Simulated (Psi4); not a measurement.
## Molecular dynamics of GeH$_{2}$Cl (part 1 of 2)

GeH$_{2}$Cl, multiplicity 2, SMILES [Cl][GeH2], computed with B3LYP/3-21G, UKS, dispersion D4 (Psi4 1.11).

The geometry comes from this level: PBE0-D4/def2-TZVP (4 decimals).

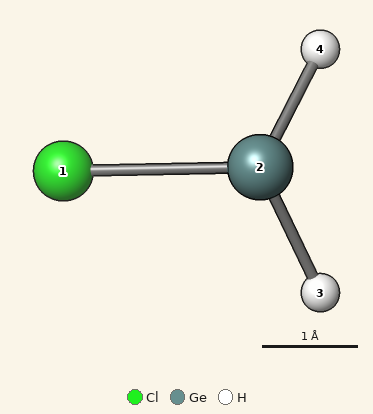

Figure 1. The starting structure (ball-and-stick view, seen on its broad side; atoms are numbered from 1 in the order of the input). Sticks mark near contacts. Bond lengths as drawn: Cl–Ge 2.16 Å and Ge–H 1.55 Å.

**The input (run.py)**
```python
import numpy as np
from ase.calculators.psi4 import Psi4
from ase.io import read
from ase import units
from ase.md.velocitydistribution import MaxwellBoltzmannDistribution, Stationary
from ase.md.verlet import VelocityVerlet

mol = read('clgeh2.sdf')
calc = Psi4(atoms=mol, method='b3lyp-d4', basis='3-21G', memory='1600MB', num_threads=1, charge=0, multiplicity=2, label='clgeh2', reference='uks')
calc.psi4.set_options({'df_basis_scf': 'def2-universal-jkfit'})
mol.calc = calc

MaxwellBoltzmannDistribution(mol, temperature_K=1000.0, rng=np.random.default_rng(827))
Stationary(mol)
dyn = VelocityVerlet(mol, 0.25 * units.fs)
def show():
    ep, ek = mol.get_potential_energy(), mol.get_kinetic_energy()
    print(f'step {dyn.nsteps:3d}  Epot {ep:14.6f}  Ekin {ek:9.6f}  Etot {ep + ek:14.6f} eV  T {mol.get_temperature():7.1f} K')
dyn.attach(show)
dyn.run(40)
```

**File clgeh2.sdf**
```

     RDKit          3D

  4  3  0  0  0  0  0  0  0  0999 V2000
   -1.5629    0.3052    0.9935 Cl  0  0  0  0  0  0  0  0  0  0  0  0
    0.1067   -0.4511   -0.1416 Ge  0  0  0  0  0  3  0  0  0  0  0  0
    0.0727    0.2596   -1.5142 H   0  0  0  0  0  0  0  0  0  0  0  0
    1.3834   -0.1137    0.6623 H   0  0  0  0  0  0  0  0  0  0  0  0
  2  1  1  0
  3  2  1  0
  4  2  1  0
M  RAD  1   2   2
M  END
$$$$
```

Machine: 1 thread of AMD EPYC (Zen 3), 192 GiB of memory available, shared host.

Launch command:
```bash
python run.py
```

**The program's output**
```
gradient() will perform analytic gradient computation.

   => Loading Basis Set <=

    Name: 3-21G
    Role: ORBITAL
    Keyword: BASIS

   => B3LYP-D4(BJ,EEQ)ATM: Empirical Dispersion <=

        a1 =       0.408680
        a2 =       4.538071
       alp =      16.000000
        s6 =       1.000000
        s8 =       2.029294
        s9 =       1.000000
        ga =       3.000000
        gc =       2.000000
        wf =       6.000000

         ---------------------------------------------------------
                                   SCF
                              UKS Reference
                        1 Threads,   1525 MiB Core
         ---------------------------------------------------------

  ==> Geometry <==

    Molecular point group: c1
    Full point group: C1

    Geometry (in Angstrom), charge = 0, multiplicity = 2:

       Center              X                  Y                   Z               Mass
    ------------   -----------------  -----------------  -----------------  -----------------
         CL          -1.181748151861     0.418563238418     0.745967550556    34.968852682000
         GE           0.523994131022    -0.206759655393    -0.335504774798    73.921177761000
         H            0.830604280444     0.460276538519    -1.847465960567     1.007825032230
         H            1.739399085071     0.181939121039     0.572719608434     1.007825032230

  Running in c1 symmetry.

  Rotational constants: A =      3.81714  B =      0.15236  C =      0.14937 [cm^-1]
  Rotational constants: A = 114434.96869  B =   4567.69130  C =   4477.89454 [MHz]
  Nuclear repulsion =  163.050955933849878

  Charge       = 0
  Multiplicity = 2
  Electrons    = 51
  Nalpha       = 26
  Nbeta        = 25

  ==> Algorithm <==

  SCF Algorithm Type is DF.
  DIIS enabled.
  MOM disabled.
  Fractional occupation disabled.
  Guess Type is SAD.
  Energy threshold   = 1.00e-08
  Density threshold  = 1.00e-08
  Integral threshold = 1.00e-12

  ==> Primary Basis <==

  Basis Set: 3-21G
    Blend: 3-21G
    Number of shells: 21
    Number of basis functions: 40
    Number of Cartesian functions: 40
    Spherical Harmonics?: false
    Max angular momentum: 2

  ==> DFT Potential <==

   => LibXC <=

    Version 7.1.2

   => Composite Functional: B3LYP-D4BJEEQATM <=

    B3LYP-d4bjeeqatm Hyb-GGA Exchange-Correlation Functional

    Deriv               =              1
    GGA                 =           TRUE
    Meta                =          FALSE

    Exchange Hybrid     =           TRUE
    MP2 Hybrid          =          FALSE

   => Exchange Functionals <=

    0.0800   Slater exchange
    0.7200         Becke 88

   => Exact (HF) Exchange <=

    0.2000               HF

   => Correlation Functionals <=

    0.1900   Vosko, Wilk & Nusair (VWN5_RPA)
    0.8100   Lee, Yang & Parr

   => LibXC Density Thresholds  <==

    XC_HYB_GGA_XC_B3LYP:  1.00E-15

   => Molecular Quadrature <=

    Radial Scheme          =       TREUTLER
    Pruning Scheme         =           NONE
    Nuclear Scheme         =       TREUTLER

    Blocking Scheme        =         OCTREE
    BS radius alpha        =              1
    Pruning alpha          =              1
    Radial Points          =             75
    Spherical Points       =            302
    Total Points           =          85907
    Total Blocks           =            700
    Max Points             =            256
    Max Functions          =             39
    Weights Tolerance      =       1.00E-15

   => Loading Basis Set <=

    Name: DEF2-UNIVERSAL-JKFIT
    Role: JKFIT
    Keyword: DF_BASIS_SCF

  ==> Integral Setup <==

  DFHelper Memory: AOs need 0.010 GiB; user supplied 1.044 GiB.
  SCF_SUBTYPE=INCORE selected. In-core MEM_DF algorithm will be used.
  Using in-core AOs.

  ==> MemDFJK: Density-Fitted J/K Matrices <==

    J tasked:                   Yes
    K tasked:                   Yes
    wK tasked:                   No
    Memory [MiB]:              1069
    Algorithm:                 Core
    Schwarz Cutoff:           1E-12
    Mask sparsity (%):       3.2500
    Fitting Condition:        1E-10

   => Auxiliary Basis Set <=

  Basis Set: DEF2-UNIVERSAL-JKFIT
    Blend: DEF2-UNIVERSAL-JKFIT
    Number of shells: 110
    Number of basis functions: 566
    Number of Cartesian functions: 566
    Spherical Harmonics?: false
    Max angular momentum: 5

  Cached 100.0% of DFT collocation blocks in 0.073 [GiB].

  Minimum eigenvalue in the overlap matrix is 1.3328704174E-02.
  Reciprocal condition number of the overlap matrix is 3.5784199738E-03.
    Using symmetric orthogonalization.

  ==> Pre-Iterations <==

  SCF Guess: Superposition of Atomic Densities via on-the-fly atomic UHF (no occupation information).

   -------------------------
    Irrep   Nso     Nmo
   -------------------------
     A         40      40
   -------------------------
    Total      40      40
   -------------------------

  ==> Iterations <==

                           Total Energy        Delta E     RMS |[F,P]|

   @DF-UKS iter SAD: -2522.75658368917993   -2.52276e+03   0.00000e+00
   @DF-UKS iter   1: -2525.66068921384749   -2.90411e+00   2.51160e-02 ADIIS/DIIS
   @DF-UKS iter   2: -2525.94024526473368   -2.79556e-01   1.34876e-02 ADIIS/DIIS
   @DF-UKS iter   3: -2526.16128518602727   -2.21040e-01   4.28541e-03 ADIIS/DIIS
   @DF-UKS iter   4: -2526.17886375318449   -1.75786e-02   1.58210e-03 ADIIS/DIIS
   @DF-UKS iter   5: -2526.18144730117547   -2.58355e-03   1.86461e-04 ADIIS/DIIS
   @DF-UKS iter   6: -2526.18150588614026   -5.85850e-05   2.81740e-05 DIIS
   @DF-UKS iter   7: -2526.18150786093020   -1.97479e-06   9.85195e-06 DIIS
   @DF-UKS iter   8: -2526.18150811177156   -2.50841e-07   1.87933e-06 DIIS
   @DF-UKS iter   9: -2526.18150812284739   -1.10758e-08   5.16795e-07 DIIS
   @DF-UKS iter  10: -2526.18150812392560   -1.07821e-09   1.75906e-07 DIIS
   @DF-UKS iter  11: -2526.18150812404065   -1.15051e-10   3.45006e-08 DIIS
   @DF-UKS iter  12: -2526.18150812404292   -2.27374e-12   4.54358e-09 DIIS
  Energy and wave function converged.

  ==> Post-Iterations <==

   Electrons on quadrature grid:
      Nalpha   =   26.0000030608 ; deviation = 3.061e-06
      Nbeta    =   25.0000033875 ; deviation = 3.387e-06
      Ntotal   =   51.0000064483 ; deviation = 6.448e-06

   @Spin Contamination Metric:   7.941419614E-04
   @S^2 Expected:                7.500000000E-01
   @S^2 Observed:                7.507941420E-01
   @S   Expected:                5.000000000E-01
   @S   Observed:                5.000000000E-01

    Orbital Energies [Eh]
    ---------------------

    Alpha Occupied:

       1A   -396.176207     2A   -100.821253     3A    -49.566011
       4A    -43.981517     5A    -43.980818     6A    -43.979766
       7A     -9.392069     8A     -7.162914     9A     -7.155219
      10A     -7.153640    11A     -6.182545    12A     -4.333160
      13A     -4.329407    14A     -4.326925    15A     -1.126632
      16A     -1.120330    17A     -1.119506    18A     -1.116108
      19A     -1.114352    20A     -0.843317    21A     -0.553522
      22A     -0.395293    23A     -0.384131    24A     -0.352871
      25A     -0.320136    26A     -0.230129

    Alpha Virtual:

      27A     -0.029755    28A      0.044186    29A      0.063780
      30A      0.221277    31A      0.251657    32A      0.256651
      33A      0.269175    34A      0.555664    35A      0.603631
      36A      0.617664    37A      0.734922    38A      1.027009
      39A      1.047581    40A      7.940597

    Beta Occupied:

       1A   -396.174983     2A   -100.820245     3A    -49.565027
       4A    -43.980507     5A    -43.979277     6A    -43.978681
       7A     -9.391097     8A     -7.161463     9A     -7.153231
      10A     -7.152837    11A     -6.180101    12A     -4.331446
      13A     -4.325960    14A     -4.324808    15A     -1.124782
      16A     -1.118436    17A     -1.117005    18A     -1.113409
      19A     -1.111793    20A     -0.837155    21A     -0.535202
      22A     -0.385008    23A     -0.374592    24A     -0.341403
      25A     -0.313573

    Beta Virtual:

      26A     -0.134986    27A     -0.019217    28A      0.060407
      29A      0.078459    30A      0.228595    31A      0.256903
      32A      0.266335    33A      0.288895    34A      0.558675
      35A      0.608717    36A      0.619554    37A      0.739298
      38A      1.042421    39A      1.059325    40A      7.952590

    Final Occupation by Irrep:
              A
    DOCC [    25 ]
    SOCC [     1 ]
    NA   [    26 ]
    NB   [    25 ]

  @DF-UKS Final Energy: -2526.18150812404292

   => Energetics <=

    Nuclear Repulsion Energy =            163.0509559338498775
    One-Electron Energy =               -3843.1250363755716535
    Two-Electron Energy =                1240.7859720209733041
    DFT Exchange-Correlation Energy =     -86.8894935973987117
    Empirical Dispersion Energy =          -0.0039061058955681
    VV10 Nonlocal Energy =                  0.0000000000000000
    Total Energy =                      -2526.1815081240424661

  UHF NO Occupations:
  HONO-2 :   24  A 1.9999212
  HONO-1 :   25  A 1.9997556
  HONO-0 :   26  A 1.0000000
  LUNO+0 :   27  A 0.0002444
  LUNO+1 :   28  A 0.0000788
  LUNO+2 :   29  A 0.0000496
  LUNO+3 :   30  A 0.0000129

Computation Completed

Properties will be evaluated at   0.000000,   0.000000,   0.000000 [a0]

Properties computed using the SCF density matrix

 Multipole Moments:

 ------------------------------------------------------------------------------------
     Multipole            Electronic (a.u.)      Nuclear  (a.u.)        Total (a.u.)
 ------------------------------------------------------------------------------------

 L = 1.  Multiply by 2.5417464519 to convert [e a0] to [Debye]
 Dipole X            :          2.0692342           -1.4208908            0.6483435
 Dipole Y            :         -2.3655855            2.1570879           -0.2084977
 Dipole Z            :         -1.6740144            1.2671544           -0.4068600
 Magnitude           :                                                    0.7933193

 ------------------------------------------------------------------------------------

	total time  =          4 seconds =       0.07 minutes

         ------------------------------------------------------------
                                   SCF GRAD
         ------------------------------------------------------------

  ==> Geometry <==

    Molecular point group: c1
    Full point group: C1

    Geometry (in Angstrom), charge = 0, multiplicity = 2:

       Center              X                  Y                   Z               Mass
    ------------   -----------------  -----------------  -----------------  -----------------
         CL          -1.181748151861     0.418563238418     0.745967550556    34.968852682000
         GE           0.523994131022    -0.206759655393    -0.335504774798    73.921177761000
         H            0.830604280444     0.460276538519    -1.847465960567     1.007825032230
         H            1.739399085071     0.181939121039     0.572719608434     1.007825032230

  Nuclear repulsion =  163.050955933849878

  ==> Basis Set <==

  Basis Set: 3-21G
    Blend: 3-21G
    Number of shells: 21
    Number of basis functions: 40
    Number of Cartesian functions: 40
    Spherical Harmonics?: false
    Max angular momentum: 2

  ==> DFJKGrad: Density-Fitted SCF Gradients <==

    Gradient:                    1
    J tasked:                  Yes
    K tasked:                  Yes
    wK tasked:                  No
    Integrals threads:           1
    Memory [MiB]:             1144
    Schwarz Cutoff:          1E-12
    Fitting Condition:       1E-10

   => Auxiliary Basis Set <=

  Basis Set: DEF2-UNIVERSAL-JKFIT
    Blend: DEF2-UNIVERSAL-JKFIT
    Number of shells: 110
    Number of basis functions: 566
    Number of Cartesian functions: 566
    Spherical Harmonics?: false
    Max angular momentum: 5

  ==> DFT Potential <==

   => LibXC <=

    Version 7.1.2

   => Composite Functional: B3LYP-D4BJEEQATM <=

    B3LYP-d4bjeeqatm Hyb-GGA Exchange-Correlation Functional

    Deriv               =              1
    GGA                 =           TRUE
    Meta                =          FALSE

    Exchange Hybrid     =           TRUE
    MP2 Hybrid          =          FALSE

   => Exchange Functionals <=

    0.0800   Slater exchange
    0.7200         Becke 88

   => Exact (HF) Exchange <=

    0.2000               HF

   => Correlation Functionals <=

    0.1900   Vosko, Wilk & Nusair (VWN5_RPA)
    0.8100   Lee, Yang & Parr

   => LibXC Density Thresholds  <==

    XC_HYB_GGA_XC_B3LYP:  1.00E-15

   => Molecular Quadrature <=

    Radial Scheme          =       TREUTLER
    Pruning Scheme         =           NONE
    Nuclear Scheme         =       TREUTLER

    Blocking Scheme        =         OCTREE
    BS radius alpha        =              1
    Pruning alpha          =              1
    Radial Points          =             75
    Spherical Points       =            302
    Total Points           =          85907
    Total Blocks           =            700
    Max Points             =            256
    Max Functions          =             39
    Weights Tolerance      =       1.00E-15

  -Total Gradient:
     Atom            X                  Y                   Z
    ------   -----------------  -----------------  -----------------
       1        0.040246342640    -0.017413795883    -0.019745771976
       2       -0.054151984358     0.008680933730     0.042772565551
       3        0.011892811094     0.007026713607    -0.023854236932
       4        0.002021532145     0.001670762535     0.000831513634

	total time  =          1 seconds =       0.02 minutes
```

Cost: the Psi4 run behind this (4 atoms in its input) took 3.4 min on one thread of AMD EPYC 7R43 (Zen 3). The machine was shared with other jobs.
